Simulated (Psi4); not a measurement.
# C4H8O (ethyl vinyl ether) at B3LYP/6-31G(d) (spherical functions)

What is the energy change on altering one bond length of C4H8O (ethyl vinyl ether) at B3LYP/6-31G* (spherical functions)? 

The calculation is run with Psi4 1.11.

### 1 The structure to begin with

C4H8O has 13 atoms, charge 0, and is taken as a singlet. As SMILES, `C=COCC`. The coordinates come from a PBE0-D4/def2-TZVP relaxation.

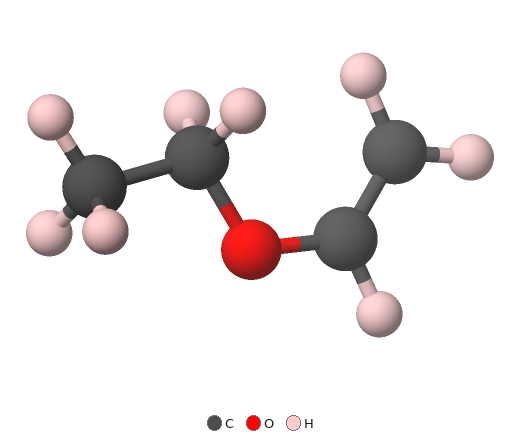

The structure, seen from a chosen angle (carbon dark grey, oxygen red, hydrogen pink).

### 2 The energy at B3LYP/6-31G(d) (spherical functions)

input.in reads:

```
memory 1.6 GB

molecule {
  C     -1.483900    -0.016700     1.648800
  C     -0.811000    -1.000500     1.057900
  O      0.079700    -0.912700     0.056400
  C      0.349000     0.382600    -0.445700
  C      1.365300     0.257100    -1.549500
  H     -2.168100    -0.264800     2.447900
  H     -1.385600     1.024600     1.375300
  H     -0.934800    -2.035500     1.359300
  H     -0.583600     0.829500    -0.813200
  H      0.723000     1.016100     0.368600
  H      2.290500    -0.184700    -1.175100
  H      0.984800    -0.372200    -2.356100
  H      1.595100     1.242500    -1.959900
  symmetry c1
  no_reorient
  no_com
}

set basis 6-31G*
set puream true
set e_convergence 1e-09
set d_convergence 1e-08
set scf_type pk
set dft_radial_points 99
set dft_spherical_points 590

result = energy("b3lyp")
print_variables()
```

Launch:

```
$ psi4 input.in input.out -n 1
```

input.out:

```text
Psi4 1.11 release

   => Loading Basis Set <=

    Name: 6-31G*
    Role: ORBITAL
    Keyword: BASIS

         ---------------------------------------------------------
                                   SCF
                              RKS Reference
                        1 Threads,   1525 MiB Core
         ---------------------------------------------------------

  ==> Geometry <==

    Molecular point group: c1
    Full point group: C1

    Geometry (in Angstrom), charge = 0, multiplicity = 1:

       Center              X                  Y                   Z               Mass
    ------------   -----------------  -----------------  -----------------  -----------------
         C           -1.483900000000    -0.016700000000     1.648800000000    12.000000000000
         C           -0.811000000000    -1.000500000000     1.057900000000    12.000000000000
         O            0.079700000000    -0.912700000000     0.056400000000    15.994914619570
[... 9 lines of this table left out ...]
         H            1.595100000000     1.242500000000    -1.959900000000     1.007825032230

  Running in c1 symmetry.

  Rotational constants: A =      0.49779  B =      0.09354  C =      0.08114 [cm^-1]
  Rotational constants: A =  14923.49817  B =   2804.21390  C =   2432.47734 [MHz]
  Nuclear repulsion =  177.646947595350582

[... 77 lines left out ...]
    Weights Tolerance      =       1.00E-15
[... 50 lines left out ...]
   @RKS iter   1:  -232.09101688606191   -3.15758e-01   9.22878e-03 ADIIS/DIIS
[... 2 lines left out ...]
   @RKS iter   4:  -232.42790842729858   -1.59325e-03   4.43634e-04 ADIIS/DIIS
[... 2 lines left out ...]
   @RKS iter   7:  -232.42862448122881   -9.79605e-06   8.51233e-06 DIIS
[... 2 lines left out ...]
   @RKS iter  10:  -232.42862470220086   -5.47459e-10   1.16836e-07 DIIS
[... 2 lines left out ...]
  Energy and wave function converged.
[... 37 lines left out ...]
    Nuclear Repulsion Energy =            177.6469475953505821
[... 2 lines left out ...]
    DFT Exchange-Correlation Energy =     -26.9653381924874793
[... 2 lines left out ...]
    Total Energy =                       -232.4286247022487828
[... 16 lines left out ...]
 Dipole Z            :         -7.6516308            7.4965435           -0.1550873
[... 2 lines left out ...]
 ------------------------------------------------------------------------------------

	total time  =         33 seconds =       0.55 minutes

  Variable Map:
  ----------------------------------------------------------------------------
  "CURRENT ENERGY"              =>    -232.428624702249
  "CURRENT REFERENCE ENERGY"    =>    -232.428624702249
  "DD SOLVATION ENERGY"         =>       0.000000000000
  "DFT FUNCTIONAL TOTAL ENERGY" =>    -232.428624702249
  "DFT TOTAL ENERGY"            =>    -232.428624702249
  "DFT VV10 ENERGY"             =>       0.000000000000
  "DFT XC ENERGY"               =>     -26.965338192487
  "GRID ELECTRONS ALPHA"        =>      19.999998850045
  "GRID ELECTRONS BETA"         =>      19.999998850045
  "GRID ELECTRONS TOTAL"        =>      39.999997700090
  "NUCLEAR REPULSION ENERGY"    =>     177.646947595351
  "ONE-ELECTRON ENERGY"         =>    -665.532127843217
  "PCM POLARIZATION ENERGY"     =>       0.000000000000
  "PE ENERGY"                   =>       0.000000000000
  "SCF ITERATION ENERGY"        =>    -232.428624702249
  "SCF ITERATIONS"              =>      12.000000000000
  "SCF TOTAL ENERGY"            =>    -232.428624702249
  "TWO-ELECTRON ENERGY"         =>     282.421893738106
  "XC GRID RADIAL POINTS"       =>      99.000000000000
  "XC GRID SPHERICAL POINTS"    =>     590.000000000000
  "XC GRID TOTAL POINTS"        =>  708001.000000000000

  Array Variable Map:
  ----------------------------------------------------------------------------
  "CURRENT DIPOLE"              =>       0.095285023906 ... -0.155087250383 1 by 3
  "SCF DIPOLE"                  =>       0.095285023906 ... -0.155087250383 1 by 3
  "SCF TOTAL ENERGIES"          =>    -231.775258869199 ... -232.428624702249 1 by 13

    Psi4 run time: 0:00:32.34
```

It took 34 s on 1 thread of Intel Xeon Platinum 8259CL at 2.50GHz (Skylake/Cascade Lake), shared host; peak memory 1.1 GiB.

### 3 The distorted shape: energy and gradient at B3LYP/6-31G(d) (spherical functions)

c4h8o.in reads:

```
memory 1600 mb

molecule {
  0 1
  C
  C 1 R2
  O 2 R3 1 A3
  C 3 R4 2 A4 1 D4
  C 4 R5 3 A5 2 D5
  H 1 R6 2 A6 3 D6
  H 1 R7 6 A7 2 D7
  H 2 R8 1 A8 6 D8
  H 4 R9 3 A9 2 D9
  H 4 R10 9 A10 3 D10
  H 5 R11 4 A11 10 D11
  H 5 R12 11 A12 4 D12
  H 5 R13 11 A13 12 D13

  R2 = 1.330346
  R3 = 1.343152
  A3 = 128.18995
  R4 = 1.415072
  A4 = 116.78252
  D4 = 0.02732
  R5 = 1.505653
  A5 = 108.19673
  D5 = 179.90733
  R6 = 1.080853
  A6 = 118.60864
  D6 = -179.94848
  R7 = 1.2433
  A7 = 117.7546
  D7 = -179.95905
  R8 = 1.085078
  A8 = 121.62061
  D8 = 0.01821
  R9 = 1.097506
  A9 = 109.25845
  D9 = -58.85921
  R10 = 1.097398
  A10 = 107.63803
  D10 = -118.54653
  R11 = 1.091493
  A11 = 110.75815
  D11 = 59.82906
  R12 = 1.091514
  A12 = 108.39731
  D12 = -121.70839
  R13 = 1.091902
  A13 = 108.41018
  D13 = -117.49065
  symmetry c1
  no_reorient
  no_com
}

set globals {
  basis 6-31G*
  puream true
  e_convergence 1e-09
  d_convergence 1e-08
  scf_type pk
  dft_radial_points 99
  dft_spherical_points 590
}

E, wfn = gradient('b3lyp', return_wfn=True)
```

Launch:

```
$ psi4 -n 1 c4h8o.in c4h8o.out
```

c4h8o.out, cut to the lines that bear on the results:

```text
[...]
  Running in c1 symmetry.
[...]
   @RKS iter   1:  -232.07980828493424   -3.53697e-01   9.16069e-03 ADIIS/DIIS
[...]
   @RKS iter  10:  -232.41593741965966   -6.85390e-10   4.19397e-08 DIIS
[...]
  -Total Gradient:
     Atom            X                  Y                   Z
    ------   -----------------  -----------------  -----------------
       1       -0.000012437066     0.053739099754     0.043952585206
       2       -0.000039221043    -0.002372020374     0.000646168676
       3       -0.000005733941     0.001320117972    -0.010029185121
[... 9 lines of this table left out ...]
      13        0.000004776874     0.002399799080     0.000658081392
[...]
```

It took 43 s on 1 thread of Intel Xeon Platinum 8259CL at 2.50GHz (Skylake/Cascade Lake), shared host; peak memory 1.1 GiB.

### 4 Summary of results

Level: B3LYP/6-31G* (spherical functions).

| quantity | value |
| --- | --- |
| first shape: total energy | -232.42862 Eh |
| first shape: dipole moment | 0.94 D |
| first shape: HOMO energy | -6.07 eV |
| first shape: LUMO energy | 1.34 eV |
| first shape: HOMO–LUMO gap | 7.41 eV |
| distorted shape: total energy | -232.41594 Eh |
| distorted shape: dipole moment | 0.85 D |
| distorted shape: HOMO energy | -6.09 eV |
| distorted shape: LUMO energy | 1.33 eV |
| distorted shape: HOMO–LUMO gap | 7.42 eV |
| distorted shape: largest force on an atom | 3.715 eV/Å |
| energy change with the C1–H7 bond stretched from 1.081 to 1.243 Å | 0.345 eV |

**Reading.** With the C1–H7 bond stretched from 1.081 to 1.243 Å the energy rises by 0.35 eV (33.3 kJ/mol). The first shape isn't relaxed at this level, so the change isn't measured from a minimum.
